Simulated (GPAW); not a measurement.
Convergence calculation, with input and output: SiI2

- system: SiI2, SMILES I[Si]I
- method: RPBE/real-space grid, RKS, scalar-relativistic datasets (GPAW 26.7.0)

The geometry comes from this level: GFN2-xTB.

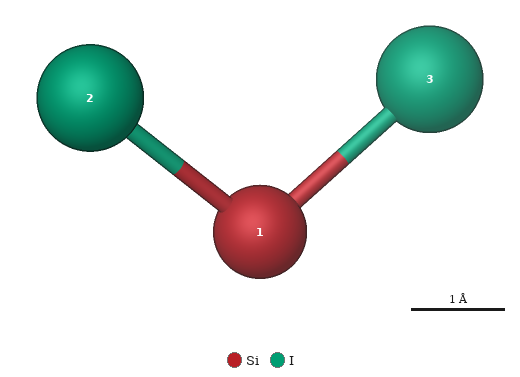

Figure 1. The structure (ball-and-stick view, seen at a tilt; atoms are numbered from 1 in the order of the input). Bond lengths as drawn: I–Si 2.50 Å.

Input file (i2si.py):
```python
import numpy as np
from ase import Atoms
from ase.units import Debye
from gpaw import GPAW

# Set up the molecule
system = Atoms('SiII',
    positions=[[  0.004770,  -0.007010,  -1.041730],
               [  1.948150,  -0.019880,   0.530980],
               [ -1.952920,   0.026890,   0.510750]])
system.center(vacuum=5.0)

energies, dipoles, levels = [], [], []
for h in [0.28, 0.24, 0.2, 0.17, 0.15]:
    gpaw_calc = GPAW(mode='fd',
                     h=h,
                     xc='RPBE',
                     occupations={'name': 'fermi-dirac', 'width': 0.02},
                     maxiter=150,
                     txt=None)
    system.calc = gpaw_calc
    energies.append(system.get_potential_energy())
    dipoles.append(np.linalg.norm(system.get_dipole_moment()) / Debye)
    levels.append(gpaw_calc.get_homo_lumo())
    print(f'h = {h}: E = {energies[-1]:.4f} eV, dipole = {dipoles[-1]:.3f} D, HOMO = {levels[-1][0]:.3f} eV, {gpaw_calc.get_number_of_iterations()} iterations')
    settled = len(levels) > 1 and abs(levels[-1][0] - levels[-2][0]) < 0.05
    if settled:
        print(f'HOMO settled to 0.05 eV at h = {h}')
        break
else:
    print('Not settled within the values tried')
```

Launched with:
```bash
OMP_NUM_THREADS=1 python i2si.py
```

Log:
```
h = 0.28: E = -7.5260 eV, dipole = 0.621 D, HOMO = -6.189 eV, 13 iterations
h = 0.24: E = -7.5916 eV, dipole = 0.623 D, HOMO = -6.190 eV, 13 iterations
HOMO settled to 0.05 eV at h = 0.24
```

Summary:

| quantity | value |
| --- | --- |
| outcome | converged |
| hardware | 1 thread of Intel Xeon @ 2.70GHz, 189 GiB of memory available, shared host |
| wall time | 21 s |
| peak memory | 0.31 GiB |
